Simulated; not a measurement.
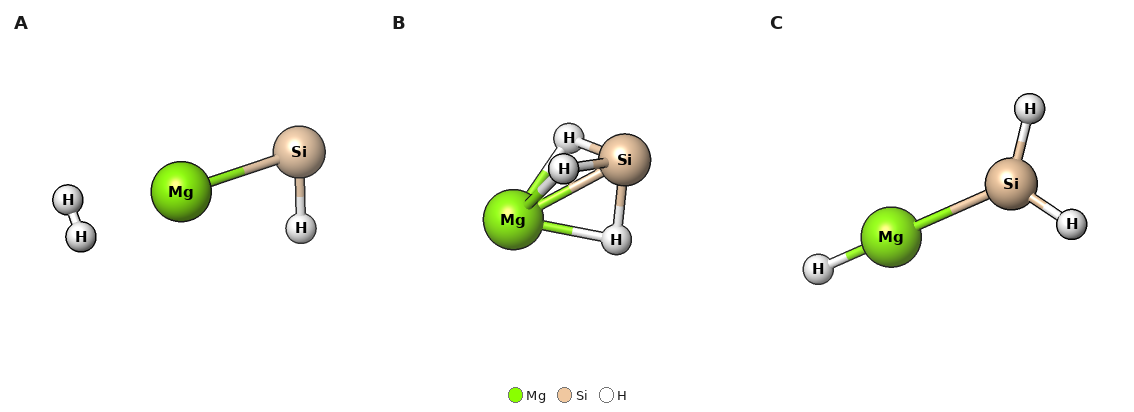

3 stationary structures of one formula. Charge +1, singlet. Geometries: PBE0-D4/def2-TZVP. Electronic energies: RHF-CCSD(T) (frozen core)/def2-TZVPP, without zero-point energy. No frequency run is at hand to confirm each as a minimum.

Rank them by energy, lowest first.

B is lowest (C3v); C lies 0.945 eV above it, A lies 1.427 eV above it.

Run times: 3 timed runs behind this (CCSD(T)/def2-TZVPP; inputs of 5 atoms) took 5 to 5.5 s of wall time each, on 2 threads of Arm Neoverse V1. The hosts were shared, so the times are rough. The program was a development build.
